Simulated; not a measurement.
Run report: Al₄SbN₃, geometry relaxation (part 1 of 3)

Al₄SbN₃ (Cm, 8 atoms in the cell), computed with DFT, PBE, plane waves, PAW.

The structure was built on a prototype by a generator; it need not be a known phase. The run did not end well.

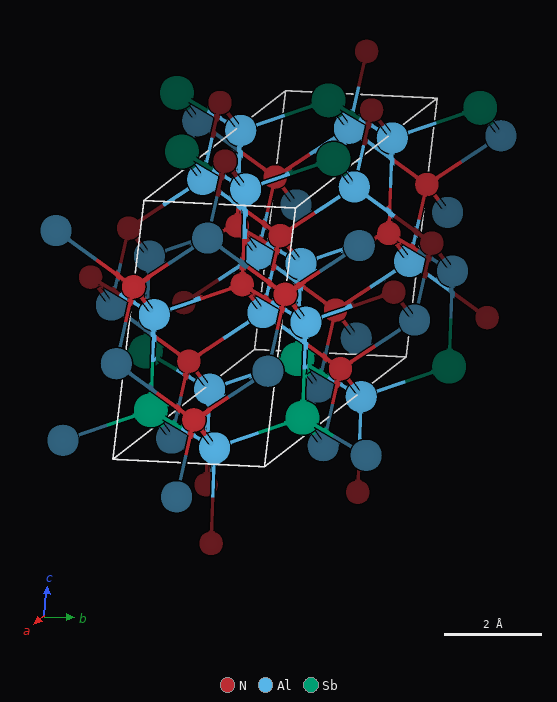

The starting structure (ball-and-stick view of the cell 2 times as large as that of the calculation, set on its symmetry axes, seen slightly off an axis; neighbours outside the cell are drawn fainter). An atom can appear more than once, as a periodic image.

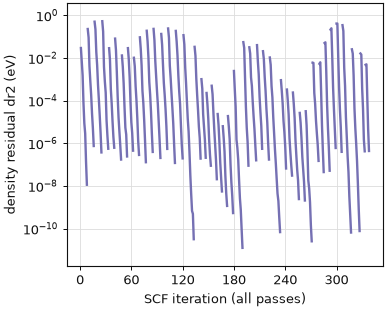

Convergence of the self-consistent field: density residual dr2 against the SCF iteration. The dotted lines part the SCF passes of the relaxation: geometry steps, rejected trials and re-solves on a re-selected basis. The 43 passes take 5 to 13 iterations each, 338 in all.

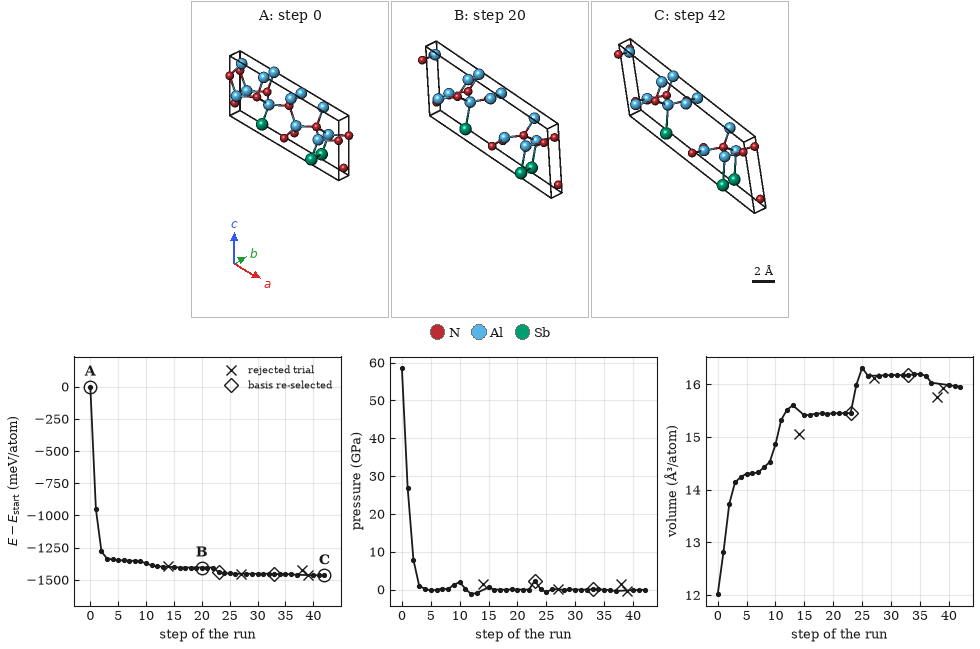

Frames of the relaxation (ball-and-stick view of the cell 2 times as large as that of the calculation, set on its symmetry axes, seen slightly off an axis) above the curves, on which the letters mark them (the first geometry is step 0 here and step 1 in the log).

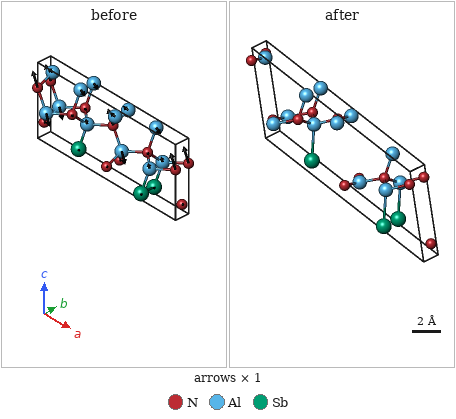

Before (left) and after (right) the relaxation, at one scale (ball-and-stick view of the cell 2 times as large as that of the calculation, set on its symmetry axes, seen slightly off an axis). The black arrows give the displacements (without the part carried along by the change of the cell), at true length. The run was cut off at its time limit before the relaxation converged, so the last structure is only a point on the way. The energy falls by 1465 meV per atom in 40 geometry steps. Largest force component: 17 eV/Å at the start, 0.12 eV/Å at the end. Pressure: 58.64 GPa at the start and −0.05 GPa at the end. The line search rejected the trial steps at points 14, 27, 38, 39 (counted from 0) and went back. 2 further SCFs at an unchanged geometry re-selected the plane-wave basis for the new cell. The largest move relative to the cell is that of N1, 1.33 Å. Largest moves by element: N 1.33 Å, Al 1.04 Å, Sb 0.20 Å. The drawn cell changes as follows: a 11.975 → 14.885 Å (+24.3 %), b 3.239 → 3.572 Å (+10.3 %), c 5.610 → 6.725 Å (+19.9 %), β 117.9° → 134.4°; the volume changes by +32.8 %. Distances before and after: N1–Al4 1.984 → 4.920 Å, Al3–Sb6 1.984 → 2.702 Å, Sb6–Al8 1.984 → 2.666 Å, Sb6–Al7 1.984 → 2.628 Å. New bonds form: N1–Al4 (3.80 → 2.12 Å). Bonds break: N1–Al4 (1.98 → 4.92 Å). Among the angles that change: N1–Al8–N1 109.5° → 148.2°, Al8–N1–Al8 109.5° → 148.2°, Al3–Sb6–Al8 109.5° → 75.1°. The space group stays Cm (No. 8). The energy change given includes the shifts at the re-selections in mid-walk, which come without any move. (Atoms are counted from 1 in the order of the input.)

The input and output of the run follow.

## Input file
```yaml
crystal:
  lattice:
    - [5.9873647602, -1.6195822055, 0.0]
    - [5.9873647602, 1.6195822055, 0.0]
    - [-2.628581981, 0.0, 4.9565224718]
  atoms:
    - { symbol: "N", position: [1.0, 1.0, 0.6666666667] }
    - { symbol: "N", position: [0.75, 0.75, 0.0833333333] }
    - { symbol: Al, position: [0.1875, 0.1875, 0.8541666667] }
    - { symbol: Al, position: [0.9375, 0.9375, 0.2708333333] }
    - { symbol: "N", position: [0.5, 0.5, 0.1666666667] }
    - { symbol: Sb, position: [0.25, 0.25, 0.5833333333] }
    - { symbol: Al, position: [0.6875, 0.6875, 0.3541666667] }
    - { symbol: Al, position: [0.4375, 0.4375, 0.7708333333] }
kpoints:
  mp_grid: { grid: [8, 8, 6] }
hamiltonian:
  xc: pbe
scf:
  occupations: { method: fermi_dirac, width: 0.02 }
relax:
  f_tol: 0.005
  cell: {}
```

Launch command:
```bash
dft run input.yaml --threads 4 --pin off --max-ram 6451MiB --backend cpu --events-out ev --progress --plain --runs-dir out
```

## What the program printed
```
Engine: dft, aarch64-unknown-linux-gnu
Pseudopotentials: kind: paw
Pseudopotential: N, paw, valence charge 5, recommended cutoff 420 eV (normal), N.paw
Pseudopotential: Al, paw, valence charge 3, recommended cutoff 420 eV (normal), Al.paw
Pseudopotential: Sb, paw, valence charge 15, recommended cutoff 420 eV (normal), Sb.paw
Functional definition: PBE
  parameter kappa = 0.804
  parameter beta = 0.06672455060314922
  exchange = pbe_x(kappa = kappa, mu = beta*pi^2/3)
  correlation = pbe_c(beta = beta)
Crystal: 8 atoms, lattice volume = 96.127 Å³
Basis set: ecut = 420 eV, 1873 PW (Γ), exchange–correlation on 90×90×80 points (8 copies of the dense FFT grid, shifted against one another)
Bands: 29, of which v1, the nominal top of the filled ones, is band 21 counted from 1 (20 counted from 0)
Symmetry: 2 space group operations
Space group: Cm (ITA 8), of the structure as read, at distance tolerance 4.6e-5 Å
k-points: 114 of 384 (time reversal used)
Non-local potential: N, projectors of the file, l = 0: 2, l = 1: 2, l = 2: 1
Non-local potential: Al, projectors of the file, l = 0: 2, l = 1: 2, l = 2: 1
Non-local potential: Sb, projectors of the file, l = 0: 2, l = 1: 2, l = 2: 2, l = 3: 2
PAW form: soft (Blöchl's): semilocal exchange-correlation on the pseudo side does not see the compensation charge
PAW one-centre angular grid: N, 110 points (default); XC on 64 Gauss nodes
PAW one-centre angular grid: Al, 110 points (default); XC on 64 Gauss nodes
PAW one-centre angular grid: Sb, 590 points (default); XC on 64 Gauss nodes
Initial density: superposition of atomic densities (neutral atoms: chi_scale 0, normalization atom), corrected by the library's trained network
Initial wavefunctions: pseudopotential atomic-orbital guess
Functional: x = pbe(κ = 0.804, μ = 0.2195149727645171), c = pbe(β = 0.06672455060314922)
SCF iter   1: F=—  HF=-9779.576060 eV  |F-HF|=—  |Δ(HF+E_count)|=         —  Δρ=6.13e-3  dr2=2.98e-2  ethr=1.77e-3  ⟨swp⟩=7.7  Hψ=18682  notcnv=0  defer=4
preconditioner: auto → Resta (q_TF=auto, 2.377 Å⁻¹)  ε∞=4.4  [insulator: Δε(μ)=1.865 eV  Ē_g=11.701 eV  σ=0.020 eV  W_gap=1.00  n_scr=22 (ndim 8)  ℏωp=21.4 eV  f_vac=0.000  D(μ)=0.00/eV (n_scr^D=0)  ε∞_Penn≈4.4]
SCF iter   2: F=—  HF=-9779.572436 eV  |F-HF|=—  |Δ(HF+E_count)|=   3.62e-3  Δρ=3.22e-3  dr2=6.88e-3  ethr=7.10e-5  ⟨swp⟩=3.0  Hψ=6711  notcnv=0  defer=313
SCF iter   3: F=—  HF=-9779.571654 eV  |F-HF|=—  |Δ(HF+E_count)|=   7.82e-4  Δρ=1.21e-3  dr2=1.57e-3  ethr=1.64e-5  ⟨swp⟩=2.3  Hψ=5045  notcnv=0  defer=313
SCF iter   4: F=—  HF=-9779.571403 eV  |F-HF|=—  |Δ(HF+E_count)|=   2.51e-4  Δρ=2.51e-4  dr2=7.75e-5  ethr=3.73e-6  ⟨swp⟩=2.1  Hψ=4237  notcnv=0  defer=313
SCF iter   5: F=—  HF=-9779.571465 eV  |F-HF|=—  |Δ(HF+E_count)|=   6.19e-5  Δρ=9.63e-5  dr2=8.82e-6  ethr=1.85e-7  ⟨swp⟩=2.0  Hψ=4467  notcnv=0  defer=313
SCF iter   6: F=—  HF=-9779.571466 eV  |F-HF|=—  |Δ(HF+E_count)|=   1.14e-6  Δρ=5.39e-5  dr2=2.92e-6  ethr=2.10e-8  ⟨swp⟩=2.0  Hψ=4814  notcnv=0  defer=313
SCF iter   7: F=—  HF=-9779.571466 eV  |F-HF|=—  |Δ(HF+E_count)|=   4.09e-7  Δρ=1.14e-5  dr2=1.36e-7  ethr=6.95e-9  ⟨swp⟩=2.0  Hψ=4295  notcnv=0  defer=313
SCF iter   8: F=-9779.571466 eV  HF=-9779.571466 eV  |F-HF|=6.34e-9  |Δ(HF+E_count)|=   7.31e-8  Δρ=3.48e-6  dr2=1.15e-8  ethr=2.38e-10  ⟨swp⟩=4.3  Hψ=10399  notcnv=0
SCF 1 converged in 8 iterations: F = -9779.571466 eV  dr2 = 1.15e-8
  greatest PAW one-centre occupation: 0.999 electrons in one spin orbital (limit 2), on the Sb atom at site 5 (counted from 0), in its partial waves of l = 2
relax step   1: F+E_penalty+E_count = -9779.57146613 eV  Δ(F+E_penalty+E_count) = +0.000e0 eV  max|allowed force component| = 1.724e1 eV/Å  Δτ_max = 0.0000 Å  P = +58.640 GPa  Ω = 96.127 Å³  (8 SCF iters, dr2 threshold 1.00e-7 eV, accepted)
Crystal: 8 atoms, lattice volume = 102.576 Å³
Basis set: ecut = 420 eV, 2003 PW (Γ), exchange–correlation on 90×90×80 points (8 copies of the dense FFT grid, shifted against one another)
Initial density: handed on by an earlier stage of this run
Initial wavefunctions: those handed on with the density
iter 1 solved again at ethr=5.49e-4 eV; its pass at ethr=3.10e-3 eV (dr2=2.31e-1 eV) is discarded
SCF iter   1: F=—  HF=-9787.200597 eV  |F-HF|=—  |Δ(HF+E_count)|=         —  Δρ=1.58e-2  dr2=2.32e-1  ethr=5.49e-4  ⟨swp⟩=1.8  Hψ=20449  notcnv=0
preconditioner: auto → Kerker (q_TF=auto, 2.351 Å⁻¹)  [metal: Δε(μ)=0.035 eV  Ē_g=11.252 eV  σ=0.020 eV  W_gap=0.40  n_scr=22 (ndim 8)  ℏωp=20.7 eV  f_vac=0.000  D(μ)=0.33/eV (n_scr^D=0)]
SCF iter   2: F=—  HF=-9787.182150 eV  |F-HF|=—  |Δ(HF+E_count)|=   1.84e-2  Δρ=9.69e-3  dr2=9.23e-2  ethr=5.49e-4  ⟨swp⟩=1.4  Hψ=3364  notcnv=0
SCF iter   3: F=—  HF=-9787.170506 eV  |F-HF|=—  |Δ(HF+E_count)|=   1.16e-2  Δρ=1.57e-3  dr2=4.21e-3  ethr=2.20e-4  ⟨swp⟩=2.9  Hψ=5734  notcnv=0
SCF iter   4: F=—  HF=-9787.169875 eV  |F-HF|=—  |Δ(HF+E_count)|=   6.31e-4  Δρ=7.32e-4  dr2=8.40e-4  ethr=1.00e-5  ⟨swp⟩=2.2  Hψ=5494  notcnv=0
SCF iter   5: F=—  HF=-9787.169791 eV  |F-HF|=—  |Δ(HF+E_count)|=   8.41e-5  Δρ=2.59e-4  dr2=1.86e-4  ethr=2.00e-6  ⟨swp⟩=2.3  Hψ=4953  notcnv=0
SCF iter   6: F=—  HF=-9787.169801 eV  |F-HF|=—  |Δ(HF+E_count)|=   1.05e-5  Δρ=1.03e-4  dr2=2.54e-5  ethr=4.43e-7  ⟨swp⟩=2.9  Hψ=5833  notcnv=0
SCF iter   7: F=—  HF=-9787.169794 eV  |F-HF|=—  |Δ(HF+E_count)|=   7.21e-6  Δρ=5.84e-5  dr2=5.26e-6  ethr=6.04e-8  ⟨swp⟩=2.0  Hψ=4821  notcnv=0
SCF iter   8: F=-9787.169793 eV  HF=-9787.169793 eV  |F-HF|=4.19e-7  |Δ(HF+E_count)|=   1.11e-6  Δρ=2.35e-5  dr2=7.55e-7  ethr=1.90e-9  ⟨swp⟩=3.3  Hψ=12792  notcnv=0
SCF 2 converged in 8 iterations: F = -9787.169793 eV  dr2 = 7.55e-7
  greatest PAW one-centre occupation: 0.997 electrons in one spin orbital (limit 2), on the Sb atom at site 5 (counted from 0), in its partial waves of l = 2
relax step   2: F+E_penalty+E_count = -9787.16979266 eV  Δ(F+E_penalty+E_count) = -7.598e0 eV  max|allowed force component| = 8.014e0 eV/Å  Δτ_max = 0.1970 Å  P = +26.882 GPa  Ω = 102.576 Å³  energy of the carried Pulay correction = -1.314e-2 eV  (8 SCF iters, dr2 threshold 8.00e-7 eV, accepted)
[... from here on the SCF iterations and repeated set-up lines of each step are left out, up to the last step ...]
SCF 3 converged in 9 iterations: F = -9789.806475 eV  dr2 = 3.77e-7
relax step   3: F+E_penalty+E_count = -9789.80647538 eV  Δ(F+E_penalty+E_count) = -2.637e0 eV  max|allowed force component| = 2.627e0 eV/Å  Δτ_max = 0.1955 Å  P = +7.850 GPa  Ω = 109.849 Å³  energy of the carried Pulay correction = -2.698e-2 eV  (9 SCF iters, dr2 threshold 8.00e-7 eV, accepted)
SCF 4 converged in 8 iterations: F = -9790.250603 eV  dr2 = 5.61e-7
relax step   4: F+E_penalty+E_count = -9790.25060272 eV  Δ(F+E_penalty+E_count) = -4.441e-1 eV  max|allowed force component| = 6.821e-1 eV/Å  Δτ_max = 0.1348 Å  P = +0.989 GPa  Ω = 113.133 Å³  energy of the carried Pulay correction = -3.292e-2 eV  (8 SCF iters, dr2 threshold 8.00e-7 eV, accepted)
SCF 5 converged in 7 iterations: F = -9790.303034 eV  dr2 = 6.25e-7
relax step   5: F+E_penalty+E_count = -9790.30303432 eV  Δ(F+E_penalty+E_count) = -5.243e-2 eV  max|allowed force component| = 3.821e-1 eV/Å  Δτ_max = 0.0365 Å  P = +0.184 GPa  Ω = 113.926 Å³  energy of the carried Pulay correction = -3.433e-2 eV  (7 SCF iters, dr2 threshold 8.00e-7 eV, accepted)
SCF 6 converged in 8 iterations: F = -9790.348758 eV  dr2 = 1.75e-7
relax step   6: F+E_penalty+E_count = -9790.34875824 eV  Δ(F+E_penalty+E_count) = -4.572e-2 eV  max|allowed force component| = 2.420e-1 eV/Å  Δτ_max = 0.0490 Å  P = -0.228 GPa  Ω = 114.464 Å³  energy of the carried Pulay correction = -3.527e-2 eV  (8 SCF iters, dr2 threshold 8.00e-7 eV, accepted)
SCF 7 converged in 7 iterations: F = -9790.362733 eV  dr2 = 2.44e-7
relax step   7: F+E_penalty+E_count = -9790.36273285 eV  Δ(F+E_penalty+E_count) = -1.397e-2 eV  max|allowed force component| = 1.542e-1 eV/Å  Δτ_max = 0.0195 Å  P = -0.091 GPa  Ω = 114.507 Å³  energy of the carried Pulay correction = -3.535e-2 eV  (7 SCF iters, dr2 threshold 8.00e-7 eV, accepted)
SCF 8 converged in 7 iterations: F = -9790.376414 eV  dr2 = 4.56e-7
relax step   8: F+E_penalty+E_count = -9790.37641441 eV  Δ(F+E_penalty+E_count) = -1.368e-2 eV  max|allowed force component| = 1.226e-1 eV/Å  Δτ_max = 0.0493 Å  P = +0.273 GPa  Ω = 114.623 Å³  energy of the carried Pulay correction = -3.555e-2 eV  (7 SCF iters, dr2 threshold 8.00e-7 eV, accepted)
SCF 9 converged in 7 iterations: F = -9790.388428 eV  dr2 = 2.88e-7
relax step   9: F+E_penalty+E_count = -9790.38842827 eV  Δ(F+E_penalty+E_count) = -1.201e-2 eV  max|allowed force component| = 2.778e-1 eV/Å  Δτ_max = 0.0435 Å  P = +0.089 GPa  Ω = 115.425 Å³  energy of the carried Pulay correction = -3.696e-2 eV  (7 SCF iters, dr2 threshold 8.00e-7 eV, accepted)
SCF 10 converged in 8 iterations: F = -9790.425978 eV  dr2 = 1.31e-7
relax step  10: F+E_penalty+E_count = -9790.42597779 eV  Δ(F+E_penalty+E_count) = -3.755e-2 eV  max|allowed force component| = 3.658e-1 eV/Å  Δτ_max = 0.1102 Å  P = +1.321 GPa  Ω = 116.201 Å³  energy of the carried Pulay correction = -3.830e-2 eV  (8 SCF iters, dr2 threshold 8.00e-7 eV, accepted)
SCF 11 converged in 8 iterations: F = -9790.538935 eV  dr2 = 3.98e-7
relax step  11: F+E_penalty+E_count = -9790.53893488 eV  Δ(F+E_penalty+E_count) = -1.130e-1 eV  max|allowed force component| = 8.195e-1 eV/Å  Δτ_max = 0.1954 Å  P = +1.952 GPa  Ω = 118.892 Å³  energy of the carried Pulay correction = -4.290e-2 eV  (8 SCF iters, dr2 threshold 8.00e-7 eV, accepted)
SCF 12 converged in 9 iterations: F = -9790.668416 eV  dr2 = 2.08e-7
relax step  12: F+E_penalty+E_count = -9790.66841626 eV  Δ(F+E_penalty+E_count) = -1.295e-1 eV  max|allowed force component| = 2.989e-1 eV/Å  Δτ_max = 0.1913 Å  P = +0.224 GPa  Ω = 122.636 Å³  energy of the carried Pulay correction = -4.911e-2 eV  (9 SCF iters, dr2 threshold 8.00e-7 eV, accepted)
SCF 13 converged in 8 iterations: F = -9790.732864 eV  dr2 = 5.52e-7
relax step  13: F+E_penalty+E_count = -9790.73286431 eV  Δ(F+E_penalty+E_count) = -6.445e-2 eV  max|allowed force component| = 3.820e-1 eV/Å  Δτ_max = 0.0729 Å  P = -1.236 GPa  Ω = 124.157 Å³  energy of the carried Pulay correction = -5.157e-2 eV  (8 SCF iters, dr2 threshold 8.00e-7 eV, accepted)
SCF 14 converged in 9 iterations: F = -9790.740842 eV  dr2 = 1.21e-7
relax step  14: F+E_penalty+E_count = -9790.74084179 eV  Δ(F+E_penalty+E_count) = -7.977e-3 eV  max|allowed force component| = 7.503e-1 eV/Å  Δτ_max = 0.1940 Å  P = -0.835 GPa  Ω = 124.824 Å³  energy of the carried Pulay correction = -5.264e-2 eV  (9 SCF iters, dr2 threshold 8.00e-7 eV, accepted)
SCF 15 converged in 9 iterations: F = -9790.712168 eV  dr2 = 1.98e-7
relax step  15: F+E_penalty+E_count = -9790.71216788 eV  Δ(F+E_penalty+E_count) = +2.867e-2 eV  max|allowed force component| = 5.128e-1 eV/Å  Δτ_max = 0.1828 Å  P = +1.603 GPa  Ω = 120.459 Å³  energy of the carried Pulay correction = -4.552e-2 eV  (9 SCF iters, dr2 threshold 8.00e-7 eV, rejected (line search))
SCF 16 converged in 13 iterations: F = -9790.779905 eV  dr2 = 3.21e-11
relax step  16: F+E_penalty+E_count = -9790.77990521 eV  Δ(F+E_penalty+E_count) = -3.906e-2 eV  max|allowed force component| = 3.413e-1 eV/Å  Δτ_max = 0.0620 Å  P = +0.563 GPa  Ω = 123.297 Å³  energy of the carried Pulay correction = -5.018e-2 eV  (13 SCF iters, accepted)
SCF 17 converged in 8 iterations: F = -9790.803639 eV  dr2 = 1.94e-7
relax step  17: F+E_penalty+E_count = -9790.80363851 eV  Δ(F+E_penalty+E_count) = -2.373e-2 eV  max|allowed force component| = 1.377e-1 eV/Å  Δτ_max = 0.0547 Å  P = +0.017 GPa  Ω = 123.408 Å³  energy of the carried Pulay correction = -5.036e-2 eV  (8 SCF iters, dr2 threshold 8.00e-7 eV, accepted)
SCF 18 converged in 6 iterations: F = -9790.804665 eV  dr2 = 2.12e-7
relax step  18: F+E_penalty+E_count = -9790.80466518 eV  Δ(F+E_penalty+E_count) = -1.027e-3 eV  max|allowed force component| = 5.660e-2 eV/Å  Δτ_max = 0.0085 Å  P = -0.015 GPa  Ω = 123.554 Å³  energy of the carried Pulay correction = -5.060e-2 eV  (6 SCF iters, dr2 threshold 8.00e-7 eV, accepted)
SCF 19 converged in 6 iterations: F = -9790.804686 eV  dr2 = 8.96e-8
relax step  19: F+E_penalty+E_count = -9790.80468595 eV  Δ(F+E_penalty+E_count) = -2.077e-5 eV  max|allowed force component| = 2.494e-2 eV/Å  Δτ_max = 0.0045 Å  P = -0.016 GPa  Ω = 123.600 Å³  energy of the carried Pulay correction = -5.067e-2 eV  (6 SCF iters, dr2 threshold 2.00e-7 eV, accepted)
SCF 20 converged in 7 iterations: F = -9790.804910 eV  dr2 = 2.09e-8
relax step  20: F+E_penalty+E_count = -9790.80491004 eV  Δ(F+E_penalty+E_count) = -2.241e-4 eV  max|allowed force component| = 1.829e-2 eV/Å  Δτ_max = 0.0088 Å  P = +0.054 GPa  Ω = 123.540 Å³  energy of the carried Pulay correction = -5.057e-2 eV  (7 SCF iters, dr2 threshold 3.89e-8 eV, accepted)
SCF 21 converged in 6 iterations: F = -9790.804861 eV  dr2 = 5.57e-9
relax step  21: F+E_penalty+E_count = -9790.80486143 eV  Δ(F+E_penalty+E_count) = +4.860e-5 eV  max|allowed force component| = 5.832e-3 eV/Å  Δτ_max = 0.0012 Å  P = +0.006 GPa  Ω = 123.602 Å³  energy of the carried Pulay correction = -5.068e-2 eV  (6 SCF iters, dr2 threshold 2.09e-8 eV, accepted)
SCF 22 converged in 6 iterations: F = -9790.804837 eV  dr2 = 1.17e-9
relax step  22: F+E_penalty+E_count = -9790.80483727 eV  Δ(F+E_penalty+E_count) = +2.417e-5 eV  max|allowed force component| = 5.390e-3 eV/Å  Δτ_max = 0.0012 Å  P = -0.005 GPa  Ω = 123.627 Å³  energy of the carried Pulay correction = -5.072e-2 eV  (6 SCF iters, dr2 threshold 2.13e-9 eV, accepted)
SCF 23 converged in 7 iterations: F = -9790.804828 eV  dr2 = 5.41e-10
relax step  23: F+E_penalty+E_count = -9790.80482784 eV  Δ(F+E_penalty+E_count) = +9.426e-6 eV  max|allowed force component| = 1.760e-3 eV/Å  Δτ_max = 0.0015 Å  P = -0.001 GPa  Ω = 123.638 Å³  energy of the carried Pulay correction = -5.073e-2 eV  (7 SCF iters, dr2 threshold 1.82e-9 eV, accepted)
SCF 24 converged in 11 iterations: F = -9791.087650 eV  dr2 = 1.26e-11
relax step  24: F+E_penalty+E_count = -9791.08764963 eV  Δ(F+E_penalty+E_count) = -2.828e-1 eV  max|allowed force component| = 2.651e-2 eV/Å  Δτ_max = 0.0000 Å  P = +2.364 GPa  Ω = 123.638 Å³  stress off target by 4.63e0 GPa  SCF on the basis re-selected at this cell (its energy is not comparable with the rows above)  (11 SCF iters)
SCF 25 converged in 7 iterations: F = -9791.167885 eV  dr2 = 9.00e-8
relax step  25: F+E_penalty+E_count = -9791.16788491 eV  Δ(F+E_penalty+E_count) = -8.024e-2 eV  max|allowed force component| = 2.181e-1 eV/Å  Δτ_max = 0.0787 Å  P = +0.172 GPa  Ω = 127.953 Å³  energy of the carried Pulay correction = -7.797e-3 eV  (7 SCF iters, dr2 threshold 8.00e-7 eV, accepted)
SCF 26 converged in 9 iterations: F = -9791.164937 eV  dr2 = 1.61e-7
relax step  26: F+E_penalty+E_count = -9791.16493750 eV  Δ(F+E_penalty+E_count) = +2.947e-3 eV  max|allowed force component| = 2.331e-1 eV/Å  Δτ_max = 0.1203 Å  P = -0.713 GPa  Ω = 130.521 Å³  energy of the carried Pulay correction = -1.345e-2 eV  (9 SCF iters, dr2 threshold 8.00e-7 eV, accepted)
SCF 27 converged in 7 iterations: F = -9791.186919 eV  dr2 = 5.58e-7
```

Timing: the PBE relaxation behind this (8 atoms in its input) was stopped at its time limit after 5.7 min of wall time on 4 threads of Arm Neoverse V2, with a peak memory of 0.7 GiB. The host was shared, so the time is rough. The program was a development build.
